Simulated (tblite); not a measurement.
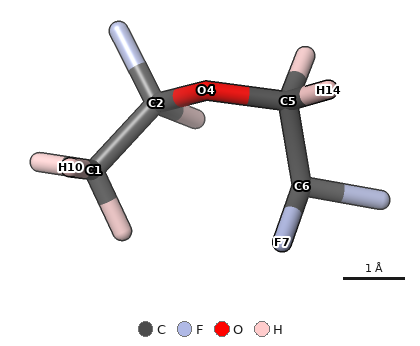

Figure 1. The structure as given in the input (stick view, seen on its broad side; atoms are numbered from 1 in the order of the input). Bond lengths as drawn: C–C 1.50 to 1.53 Å, C–F 1.37 Å, C–H 1.09 to 1.13 Å and C–O 1.39 to 1.40 Å.

**Run report: C$_{4}$H$_{6}$F$_{3}$O, geometry relaxation (part 1 of 2)**

C$_{4}$H$_{6}$F$_{3}$O, multiplicity 2, computed with GFN2-xTB geometry optimisation, gas phase (tblite 0.8.0).

It belongs to a series of runs on one base structure; here: H removed from sp3 C.

### Input file
```
{"job": {"kind": "relax", "xc": "GFN2-xTB", "basis": "xTB"}, "charge": 0, "multiplicity": 2}
C     -1.730100    -0.855000    -0.024900
C     -0.968200     0.459600    -0.191300
F     -1.812700     1.533900    -0.187600
O     -0.060500     0.671700     0.848300
C      1.244900     0.815000     0.398800
C      1.672900    -0.414500    -0.354200
F      1.639700    -1.522300     0.450700
F      2.930800    -0.319600    -0.893100
H     -2.702400    -0.804300    -0.576900
H     -1.990200    -1.042100     1.054900
H     -1.105800    -1.707500    -0.391800
H     -0.381100     0.465400    -1.110000
H      1.299000     1.710900    -0.260700
H      1.963100     1.008300     1.215700
```

The first line tells a small driver script what to run in tblite; the rest is the geometry in Å.

Run as:
```bash
OMP_NUM_THREADS=1 python <driver script> task.json out
```

### Output
```
step      E/eV     max force
  0    -810.81169    1.856
  1    -810.94688    0.795
  2    -810.99585    0.489
  3    -811.02118    0.400
  4    -811.04226    0.425
  5    -811.05528    0.390
  6    -811.06940    0.310
  7    -811.08257    0.263
  8    -811.09137    0.211
  9    -811.09630    0.153
 10    -811.09967    0.137
 11    -811.10257    0.137
 12    -811.10503    0.118
 13    -811.10685    0.110
 14    -811.10854    0.121
 15    -811.11056    0.125
 16    -811.11271    0.138
 17    -811.11473    0.143
 18    -811.11672    0.108
 19    -811.11898    0.141
 20    -811.12152    0.123
 21    -811.12380    0.110
 22    -811.12554    0.116
 23    -811.12717    0.094
 24    -811.12899    0.116
 25    -811.13074    0.110
 26    -811.13210    0.086
 27    -811.13307    0.085
 28    -811.13403    0.080
 29    -811.13550    0.136
 30    -811.13815    0.186
 31    -811.14268    0.190
 32    -811.14801    0.221
 33    -811.15283    0.239
 34    -811.15869    0.233
 35    -811.16262    0.168
 36    -811.16617    0.205
 37    -811.17005    0.229
 38    -811.17686    0.240
 39    -811.18133    0.189
 40    -811.18711    0.200
 41    -811.19114    0.252
 42    -811.19469    0.165
 43    -811.19816    0.134
 44    -811.20132    0.099
 45    -811.20233    0.096
 46    -811.20357    0.088
 47    -811.20448    0.092
 48    -811.20599    0.096
 49    -811.20778    0.108
 50    -811.21007    0.126
 51    -811.21329    0.164
 52    -811.21845    0.231
 53    -811.22571    0.230
 54    -811.23295    0.220
 55    -811.23794    0.200
 56    -811.23822    0.205
 57    -811.24166    0.165
 58    -811.24352    0.119
 59    -811.24594    0.102
 60    -811.24824    0.141
 61    -811.24971    0.097
 62    -811.25131    0.099
 63    -811.25328    0.118
 64    -811.25560    0.129
 65    -811.25755    0.122
 66    -811.25912    0.101
 67    -811.26065    0.087
 68    -811.26225    0.109
 69    -811.26415    0.077
 70    -811.26508    0.059
 71    -811.26550    0.043
 72    -811.26568    0.037
 73    -811.26582    0.040
 74    -811.26596    0.031
 75    -811.26609    0.023
 76    -811.26617    0.016
 77    -811.26624    0.022
 78    -811.26631    0.027
 79    -811.26639    0.029
 80    -811.26649    0.029
 81    -811.26660    0.031
 82    -811.26671    0.026
 83    -811.26682    0.030
 84    -811.26694    0.033
 85    -811.26708    0.033
 86    -811.26725    0.042
 87    -811.26747    0.042
 88    -811.26776    0.038
 89    -811.26818    0.045
 90    -811.26873    0.051
 91    -811.26930    0.050
 92    -811.26975    0.043
 93    -811.27001    0.029
 94    -811.27016    0.024
 95    -811.27025    0.033
 96    -811.27029    0.026
 97    -811.27035    0.023
 98    -811.27042    0.024
 99    -811.27048    0.023
100    -811.27055    0.018
101    -811.27060    0.020
102    -811.27065    0.016
103    -811.27068    0.011
104    -811.27070    0.006
```

### Trajectory as extended XYZ (Å, eV, eV/Å), 34 of the 105 frames kept, from step=0 to step=104
```
14
Properties=species:S:1:pos:R:3:forces:R:3 step=0 energy=-810.81169
C    -1.7301   -0.8550   -0.0249   -0.6840  -0.5490   0.3830
C    -0.9682    0.4596   -0.1913   -0.0310  -0.4410   0.6230
F    -1.8127    1.5339   -0.1876   -0.1890  -0.0200  -0.2300
O    -0.0605    0.6717    0.8483    0.0070  -0.2960   0.7090
C     1.2449    0.8150    0.3988    0.2460   0.9030  -0.7790
C     1.6729   -0.4145   -0.3542    1.5470  -0.5250   0.8810
F     1.6397   -1.5223    0.4507    0.0240   0.5550  -0.9340
F     2.9308   -0.3196   -0.8931   -1.0720  -0.2170   0.2620
H    -2.7024   -0.8043   -0.5769    0.9590  -0.0800   0.2980
H    -1.9902   -1.0421    1.0549    0.4080   0.3220  -1.0430
H    -1.1058   -1.7075   -0.3918   -0.6280   0.8000   0.3020
H    -0.3811    0.4654   -1.1100   -0.3230   0.0810  -0.6630
H     1.2990    1.7109   -0.2607    0.2140  -0.3000  -0.0240
H     1.9631    1.0083    1.2157   -0.4790  -0.2340   0.2140
14
Properties=species:S:1:pos:R:3:forces:R:3 step=3 energy=-811.02118
C    -1.7436   -0.8603   -0.0143    0.1620   0.2870  -0.0010
C    -0.9660    0.4411   -0.1691    0.0710   0.0960  -0.0940
F    -1.8196    1.5253   -0.1982    0.0090  -0.1650   0.0230
O    -0.0520    0.6545    0.8685    0.0670  -0.1310  -0.1730
C     1.2540    0.8368    0.3831   -0.0140   0.0150   0.2000
C     1.7157   -0.4077   -0.3136    0.0330   0.1500   0.0350
F     1.6422   -1.5207    0.4199    0.0180  -0.2350  -0.0530
F     2.9122   -0.3318   -0.8958    0.2540  -0.0750  -0.2030
H    -2.6681   -0.8080   -0.5711   -0.1030   0.0390  -0.1820
H    -1.9755   -1.0297    1.0245   -0.0410   0.0250   0.3120
H    -1.1339   -1.6763   -0.3790    0.0320  -0.1200  -0.0280
H    -0.4108    0.4674   -1.1313   -0.3760  -0.0440   0.0400
H     1.3112    1.7084   -0.2751    0.1110   0.0350  -0.1830
H     1.9335    1.0006    1.2294   -0.2250   0.1240   0.3070
14
Properties=species:S:1:pos:R:3:forces:R:3 step=6 energy=-811.06940
C    -1.7405   -0.8453   -0.0059   -0.1520  -0.2660   0.0450
C    -0.9618    0.4410   -0.1687   -0.1570  -0.0590  -0.0780
F    -1.8255    1.5098   -0.1965   -0.0790   0.1920   0.1660
O    -0.0420    0.6340    0.8574   -0.0430   0.1060  -0.1180
C     1.2633    0.8473    0.3937    0.1490  -0.1010  -0.0520
C     1.7477   -0.3937   -0.2920    0.1290  -0.1360  -0.1190
F     1.6467   -1.5415    0.3937    0.0490   0.0900  -0.0970
F     2.9293   -0.3464   -0.9190    0.0070   0.0150   0.0120
H    -2.6589   -0.8024   -0.5865    0.0040   0.0800   0.0530
H    -1.9727   -1.0169    1.0413   -0.0490   0.0820  -0.0040
H    -1.1438   -1.6734   -0.3736    0.0680  -0.0610   0.0600
H    -0.4645    0.4632   -1.1459    0.0970  -0.0100  -0.1980
H     1.3315    1.7063   -0.2982    0.0630  -0.1470   0.1750
H     1.8905    1.0174    1.2779   -0.0880   0.2160   0.1550
14
Properties=species:S:1:pos:R:3:forces:R:3 step=9 energy=-811.09630
C    -1.7493   -0.8554    0.0017    0.0150   0.0610  -0.0510
C    -0.9736    0.4378   -0.1816    0.0090  -0.0180  -0.0420
F    -1.8357    1.5161   -0.1755    0.0230  -0.0320   0.0670
O    -0.0400    0.6312    0.8326   -0.0210  -0.0030  -0.0280
C     1.2821    0.8400    0.4002   -0.0550  -0.0540  -0.0160
C     1.7777   -0.3940   -0.2911    0.0230   0.0570   0.0660
F     1.6565   -1.5508    0.3683    0.0710  -0.0370  -0.0380
F     2.9481   -0.3536   -0.9352    0.0310   0.0410   0.0270
H    -2.6582   -0.7918   -0.5912   -0.0480  -0.0760   0.1080
H    -1.9791   -1.0007    1.0555   -0.0570   0.0270  -0.1320
H    -1.1420   -1.6818   -0.3622   -0.0590   0.0100   0.1280
H    -0.4927    0.4594   -1.1730    0.0110   0.0360  -0.0370
H     1.3542    1.6906   -0.2942    0.1070  -0.0040   0.0900
H     1.8513    1.0525    1.3235   -0.0520  -0.0080  -0.1440
14
Properties=species:S:1:pos:R:3:forces:R:3 step=13 energy=-811.10685
C    -1.7532   -0.8506   -0.0031   -0.0600  -0.0370   0.0180
C    -0.9765    0.4373   -0.1944   -0.0240   0.0070   0.0060
F    -1.8373    1.5137   -0.1574   -0.0270   0.0240  -0.0430
O    -0.0426    0.6265    0.8184    0.0210  -0.0440   0.0010
C     1.2809    0.8321    0.3999    0.0420   0.0320  -0.0120
C     1.7959   -0.3919   -0.2833    0.0030  -0.0480  -0.0350
F     1.6744   -1.5621    0.3515    0.0530  -0.0230   0.0060
F     2.9618   -0.3455   -0.9356    0.0290   0.0760   0.0420
H    -2.6708   -0.8018   -0.5791   -0.0430  -0.0420  -0.0540
H    -1.9933   -0.9867    1.0458   -0.0260   0.0660   0.0660
H    -1.1491   -1.6879   -0.3371   -0.0060  -0.0290   0.0010
H    -0.5031    0.4661   -1.1903   -0.0150   0.0500   0.0030
H     1.3821    1.6869   -0.2817   -0.0080   0.0380  -0.0580
H     1.8303    1.0634    1.3242    0.0600  -0.0710   0.0580
14
Properties=species:S:1:pos:R:3:forces:R:3 step=16 energy=-811.11271
C    -1.7646   -0.8499   -0.0037   -0.0430  -0.0440   0.0450
C    -0.9815    0.4381   -0.2017   -0.0630  -0.0670   0.0170
F    -1.8420    1.5140   -0.1541   -0.0170   0.0470  -0.0140
O    -0.0408    0.6148    0.8091   -0.0010   0.0360  -0.0280
C     1.2848    0.8313    0.3979    0.0420  -0.0780  -0.0190
C     1.8078   -0.3959   -0.2829    0.0210   0.0540  -0.0400
F     1.6974   -1.5739    0.3418    0.0530   0.0910  -0.0110
F     2.9775   -0.3254   -0.9275    0.0290   0.0220   0.0390
H    -2.6869   -0.8182   -0.5802    0.0950   0.0060  -0.0160
H    -2.0083   -0.9653    1.0497   -0.0020   0.0560  -0.0180
H    -1.1572   -1.6957   -0.3186   -0.0530   0.0560   0.0170
H    -0.5141    0.4800   -1.1992   -0.0080  -0.0120  -0.0050
H     1.3991    1.6913   -0.2836   -0.0720  -0.1060   0.0500
H     1.8279    1.0543    1.3310    0.0180  -0.0620  -0.0180
14
Properties=species:S:1:pos:R:3:forces:R:3 step=19 energy=-811.11898
C    -1.7806   -0.8511    0.0009    0.0730   0.1210  -0.0050
C    -0.9929    0.4347   -0.2081    0.0590   0.0770  -0.0080
F    -1.8479    1.5192   -0.1538    0.0260  -0.0540   0.0140
O    -0.0410    0.6068    0.7971   -0.0480  -0.0160   0.0390
C     1.2896    0.8200    0.3941   -0.1190  -0.0200   0.0320
C     1.8208   -0.3955   -0.2929    0.0360   0.0090  -0.0450
F     1.7306   -1.5730    0.3335    0.0310   0.0170   0.0030
F     3.0011   -0.2975   -0.9117    0.0900   0.0010  -0.0270
H    -2.6943   -0.8356   -0.5856    0.0230   0.0520  -0.0250
H    -2.0270   -0.9351    1.0548   -0.0370  -0.0120   0.0190
H    -1.1715   -1.6992   -0.2969    0.0050   0.0000   0.0380
H    -0.5252    0.4921   -1.2060   -0.0570  -0.1050   0.0020
H     1.4045    1.6827   -0.2791   -0.0410  -0.0240   0.0120
H     1.8332    1.0309    1.3317   -0.0420  -0.0470  -0.0480
14
Properties=species:S:1:pos:R:3:forces:R:3 step=22 energy=-811.12554
C    -1.7925   -0.8400    0.0077   -0.0170  -0.0250  -0.0080
C    -1.0009    0.4370   -0.2152    0.0060  -0.0030   0.0200
F    -1.8529    1.5205   -0.1502    0.0180   0.0360   0.0110
O    -0.0461    0.5940    0.7877    0.0210  -0.0550   0.0230
C     1.2836    0.8035    0.3920    0.0100   0.0320  -0.0440
C     1.8461   -0.3925   -0.3082   -0.0060  -0.0530  -0.0090
F     1.7755   -1.5701    0.3196    0.0310  -0.0640  -0.0050
F     3.0410   -0.2661   -0.8979   -0.0100   0.0330   0.0160
H    -2.6950   -0.8449   -0.5953   -0.0210   0.1010  -0.0110
H    -2.0537   -0.8991    1.0607   -0.0440  -0.0180  -0.0150
H    -1.1885   -1.6999   -0.2633    0.0740   0.0020   0.0530
H    -0.5496    0.4894   -1.2186    0.0200  -0.0790  -0.0130
H     1.4056    1.6680   -0.2722   -0.0470   0.1030  -0.0270
H     1.8267    0.9996    1.3310   -0.0350  -0.0080   0.0100
14
Properties=species:S:1:pos:R:3:forces:R:3 step=25 energy=-811.13074
C    -1.8003   -0.8340    0.0112   -0.0640  -0.0570   0.0260
C    -1.0036    0.4377   -0.2153   -0.0360  -0.1030   0.0110
F    -1.8500    1.5257   -0.1476    0.0720   0.0300  -0.0110
O    -0.0465    0.5783    0.7860    0.0440  -0.0210  -0.0790
C     1.2784    0.7969    0.3844    0.0710  -0.0160  -0.0290
C     1.8590   -0.3966   -0.3203   -0.0090   0.0430   0.0360
F     1.8075   -1.5750    0.3116    0.0210   0.0240  -0.0420
F     3.0637   -0.2427   -0.8868   -0.0680   0.0080   0.0290
H    -2.6956   -0.8321   -0.6041    0.0180   0.0140  -0.0030
H    -2.0774   -0.8824    1.0614   -0.0440  -0.0070  -0.0290
H    -1.1874   -1.6977   -0.2351   -0.0180   0.0500   0.0190
H    -0.5607    0.4713   -1.2247    0.0360   0.0090   0.0500
H     1.3935    1.6732   -0.2708   -0.0330  -0.0180   0.0300
H     1.8187    0.9769    1.3278    0.0100   0.0430  -0.0080
14
Properties=species:S:1:pos:R:3:forces:R:3 step=28 energy=-811.13403
C    -1.8152   -0.8332    0.0164   -0.0020   0.0450   0.0030
C    -1.0092    0.4294   -0.2174    0.0500   0.0270   0.0030
F    -1.8400    1.5316   -0.1456    0.0650  -0.0160  -0.0130
O    -0.0432    0.5607    0.7748   -0.0120  -0.0540   0.0580
C     1.2810    0.7893    0.3774   -0.0400   0.0100   0.0500
C     1.8718   -0.3954   -0.3267    0.0210   0.0220  -0.0130
F     1.8391   -1.5778    0.2985   -0.0240   0.0220  -0.0110
F     3.0798   -0.2188   -0.8749    0.0300   0.0090  -0.0510
H    -2.6994   -0.8278   -0.6118   -0.0200  -0.0460  -0.0300
H    -2.1055   -0.8649    1.0616   -0.0630  -0.0150   0.0290
H    -1.1926   -1.6942   -0.2075   -0.0540  -0.0200  -0.0100
H    -0.5681    0.4626   -1.2266    0.0160  -0.0220   0.0020
H     1.3870    1.6737   -0.2663    0.0090  -0.0220  -0.0110
H     1.8140    0.9642    1.3260    0.0250   0.0600  -0.0050
14
Properties=species:S:1:pos:R:3:forces:R:3 step=32 energy=-811.14801
C    -1.8995   -0.8090    0.0472    0.0110  -0.0200  -0.1030
C    -1.0100    0.3899   -0.2156   -0.0300   0.0840   0.0740
F    -1.7419    1.5597   -0.1454   -0.0470   0.0910   0.0490
O    -0.0252    0.4326    0.7573    0.0460  -0.0040   0.1060
C     1.2808    0.7576    0.3712    0.0530   0.0110   0.0090
C     1.9560   -0.3650   -0.3582    0.0180  -0.0340  -0.0450
F     1.9780   -1.5721    0.2165   -0.0600  -0.0110   0.0280
F     3.1706   -0.0980   -0.8527    0.0500   0.0460  -0.0730
H    -2.7171   -0.8315   -0.6687    0.0030  -0.0210   0.0770
H    -2.2867   -0.7862    1.0664    0.0680   0.1020  -0.1770
H    -1.2658   -1.6812   -0.0744   -0.1320  -0.1770   0.0150
H    -0.5932    0.3949   -1.2345    0.0630  -0.1500  -0.0250
H     1.3508    1.6582   -0.2510   -0.0980   0.0500  -0.0390
H     1.8025    0.9498    1.3196    0.0560   0.0340   0.1040
14
Properties=species:S:1:pos:R:3:forces:R:3 step=35 energy=-811.16262
C    -1.9156   -0.8031    0.0447    0.0380  -0.0410  -0.0320
C    -0.9934    0.3785   -0.1947    0.0640  -0.1360  -0.0600
F    -1.6807    1.5772   -0.1501   -0.0020  -0.0560   0.0480
O    -0.0100    0.3898    0.7846    0.0270   0.0990  -0.0760
C     1.2830    0.7621    0.3812    0.0610   0.0570  -0.0150
C     1.9638   -0.3477   -0.3672   -0.0330   0.0430   0.0610
F     1.9728   -1.5569    0.2028    0.0370  -0.0260  -0.0300
F     3.1731   -0.0782   -0.8755   -0.0130  -0.0070  -0.0010
H    -2.7161   -0.8240   -0.6843   -0.0700   0.0740  -0.0680
H    -2.3354   -0.7866    1.0449    0.0380   0.1590   0.0370
H    -1.3060   -1.6940   -0.0607   -0.0380  -0.1330   0.0050
H    -0.5617    0.3360   -1.2128    0.0020   0.0000   0.1050
H     1.3030    1.6597   -0.2529   -0.0840   0.0140   0.0470
H     1.8224    0.9865    1.3177   -0.0270  -0.0460  -0.0210
14
Properties=species:S:1:pos:R:3:forces:R:3 step=38 energy=-811.17686
C    -1.9551   -0.7981    0.0489   -0.0360   0.0120   0.0630
C    -0.9866    0.3482   -0.1923   -0.0220  -0.0280   0.0050
F    -1.6308    1.5799   -0.1381    0.0300  -0.2380  -0.0090
O     0.0072    0.3355    0.7724   -0.0080  -0.0680   0.0350
C     1.2923    0.7514    0.3778   -0.0960  -0.0510  -0.0020
C     2.0150   -0.3260   -0.3797   -0.0600   0.0180  -0.0180
F     2.0515   -1.5531    0.1534    0.0200   0.0800  -0.0190
F     3.2217   -0.0090   -0.8674   -0.0200  -0.0120   0.0110
H    -2.7322   -0.8208   -0.7144    0.1210   0.0730   0.0670
H    -2.4170   -0.7019    1.0288    0.0580   0.0400  -0.0330
H    -1.3776   -1.7218    0.0159   -0.1230   0.0740   0.0030
H    -0.5706    0.2875   -1.2071    0.0930   0.0400  -0.1300
H     1.2630    1.6571   -0.2413    0.0480   0.0290   0.0330
H     1.8186    0.9707    1.3208   -0.0020   0.0300  -0.0060
14
Properties=species:S:1:pos:R:3:forces:R:3 step=41 energy=-811.19114
C    -2.0075   -0.7844    0.0640    0.0710   0.0630  -0.0510
C    -0.9656    0.2905   -0.1844    0.0610  -0.0670  -0.0990
F    -1.5421    1.5445   -0.1295   -0.1580   0.1280  -0.0480
O     0.0315    0.2460    0.7728    0.0200  -0.2070   0.0280
C     1.2878    0.7361    0.3786    0.0660   0.0270   0.0510
C     2.0685   -0.2828   -0.3956   -0.1220  -0.0640  -0.2110
F     2.1435   -1.5258    0.0848   -0.0490  -0.0830   0.1040
F     3.2696    0.0736   -0.8650    0.0290   0.1470  -0.0020
H    -2.7269   -0.7987   -0.7483   -0.0350   0.0660  -0.0100
H    -2.5196   -0.5943    0.9981   -0.0180   0.0200   0.1290
H    -1.5028   -1.7421    0.1108    0.0190  -0.0670   0.0450
H    -0.5562    0.2146   -1.2048    0.0730  -0.0500  -0.0460
H     1.2026    1.6531   -0.2181    0.0510   0.0260   0.0080
H     1.8166    0.9691    1.3144   -0.0090   0.0600   0.1040
14
Properties=species:S:1:pos:R:3:forces:R:3 step=44 energy=-811.20132
C    -2.0234   -0.7766    0.0692    0.0070  -0.0180   0.0210
C    -0.9555    0.2663   -0.1882    0.0570   0.0380   0.0020
F    -1.5213    1.5327   -0.1307    0.0120   0.0060  -0.0680
O     0.0433    0.1986    0.7669    0.0100  -0.0270  -0.0380
C     1.2897    0.7272    0.3805    0.0030  -0.0290  -0.0090
C     2.0778   -0.2740   -0.4216    0.0510   0.0300   0.0740
F     2.1768   -1.5158    0.0678   -0.0390   0.0580  -0.0220
F     3.2840    0.1193   -0.8577   -0.0910   0.0390   0.0010
H    -2.7261   -0.7828   -0.7563   -0.0740   0.0170  -0.0270
H    -2.5522   -0.5501    0.9903    0.0580   0.0140   0.0300
H    -1.5514   -1.7501    0.1513    0.0090  -0.0120   0.0200
H    -0.5427    0.1843   -1.2088   -0.0010  -0.0330   0.0030
H     1.1843    1.6515   -0.2043    0.0240  -0.0240   0.0310
H     1.8161    0.9689    1.3195   -0.0250  -0.0580  -0.0160
14
Properties=species:S:1:pos:R:3:forces:R:3 step=47 energy=-811.20448
C    -2.0321   -0.7737    0.0722   -0.0230   0.0080  -0.0260
C    -0.9456    0.2513   -0.1906   -0.0740  -0.0300  -0.0360
F    -1.5077    1.5212   -0.1390    0.0790   0.0210  -0.0420
O     0.0517    0.1714    0.7608   -0.0470   0.0380   0.0110
C     1.2903    0.7211    0.3812   -0.0280  -0.0020   0.0350
C     2.0866   -0.2627   -0.4252   -0.0140   0.0230   0.0140
F     2.1927   -1.5056    0.0548    0.0000  -0.0230  -0.0070
F     3.2849    0.1497   -0.8552    0.0490   0.0380  -0.0480
H    -2.7309   -0.7717   -0.7612   -0.0030  -0.0110   0.0720
H    -2.5595   -0.5176    0.9873    0.0460  -0.0110   0.0040
H    -1.5837   -1.7569    0.1761    0.0060   0.0260  -0.0110
H    -0.5357    0.1647   -1.2113    0.0020  -0.0430  -0.0200
H     1.1758    1.6494   -0.1934    0.0060   0.0030   0.0150
H     1.8125    0.9589    1.3215    0.0010  -0.0360   0.0390
14
Properties=species:S:1:pos:R:3:forces:R:3 step=50 energy=-811.21007
C    -2.0496   -0.7661    0.0776    0.0250   0.0580   0.0270
C    -0.9441    0.2312   -0.2035    0.0450  -0.0040  -0.0360
F    -1.4703    1.5181   -0.1681    0.0600  -0.0390  -0.0410
O     0.0504    0.1364    0.7502   -0.0200   0.0650  -0.0090
C     1.2854    0.7074    0.3897    0.0090   0.0510   0.0280
C     2.1067   -0.2411   -0.4256   -0.0540  -0.0480  -0.1030
F     2.2182   -1.4925    0.0303    0.1170  -0.0190  -0.0430
F     3.2939    0.2047   -0.8604   -0.0380  -0.0630   0.0440
H    -2.7454   -0.7599   -0.7564   -0.0480  -0.0640   0.0730
H    -2.5618   -0.4784    0.9907   -0.0290   0.0040   0.0130
H    -1.6199   -1.7540    0.2125   -0.0040   0.0260  -0.0800
H    -0.5344    0.1217   -1.2227   -0.0100  -0.0360  -0.0110
H     1.1697    1.6417   -0.1724   -0.0420   0.0600   0.0370
H     1.8005    0.9304    1.3357   -0.0130   0.0090   0.1020
```

Timing: the GFN2-xTB geometry optimisation behind this (14 atoms in its input) took 0.42 s of wall time on one thread of Arm Neoverse V2, with a peak memory of 0.18 GiB. The host was shared with other jobs, which can slow a run.
